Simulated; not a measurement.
# Te2 (charge −2): single-point calculation

- system: Te2, charge −2
- method: HSE06/STO-3G, RKS

A bond length was changed on purpose from its optimised value.

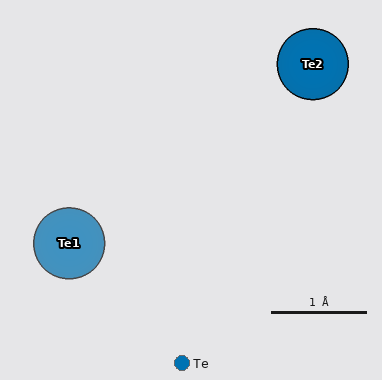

The input geometry (ball-and-stick view, seen at an oblique angle; atoms are numbered from 1 in the order of the input).

### Input file
```yaml
crystal:
  periodic: [false, false, false]
  atoms:
    - symbol: Te
      position_ang: [2.094908, 0.712269, 1.791892]
    - symbol: Te
      position_ang: [-1.047470, -0.356140, -0.895960]
basis:
  gaussian:
    orbitals: STO-3G
total_charge: -2
hamiltonian:
  xc: {name: HSE06}
accuracy: high
```

Machine: 1 thread of Arm Neoverse V1, 24 GiB of memory available, shared host.

Run as:
```bash
dft run molecule.yaml --threads 1 --pin off --max-ram 2610MiB --events-out events.jsonl --progress --plain --runs-dir runs
```

### What the program printed
```
Functional definition: HSE06
  name "HSE06"
  parameter a = 0.25
  parameter omega = 0.11/bohr
  exchange = pbe_x - a*pbe_x_sr(omega) + a*exact_x_sr(omega)
  correlation = pbe_c
619 factors; integrals over basis functions are off by at most 3.9e-9 eV
50 factors; integrals over basis functions are off by at most 1.8e-9 eV
mean field evaluation 1: about -356403.3686 eV, gradient 1.2e0 eV
mean field evaluation 2: about -356403.3818 eV, gradient 4.9e-1 eV
mean field evaluation 4: about -356403.3978 eV, gradient 1.4e-2 eV
mean field evaluation 8: about -356403.3978 eV, gradient 9.3e-6 eV
mean field evaluation 16: about -356403.3978 eV, gradient 6.3e-9 eV
mean field -356403.39780527 eV, -13097.5832904441 hartree, gradient 6.3e-9 eV, S^2 0.000000; 0 other end points of the search recorded, 0 dependent functions left out
reference -356403.39780740 eV, -13097.5832905222 hartree; 53, 53 occupied and 1, 1 virtual orbitals, 619 factors
Total energy: -356403.39780740 eV, -13097.5832905222 hartree
```

### Results in brief

```json
{"quantity": "outcome", "value": "converged"}
{"quantity": "total energy", "value": "−13097.583291 hartree"}
{"quantity": "basis functions", "value": "54"}
{"quantity": "SCF solution under orbital rotations", "value": "stable"}
{"quantity": "wall time", "value": "3 s"}
{"quantity": "peak memory", "value": "0.15 GiB"}
```
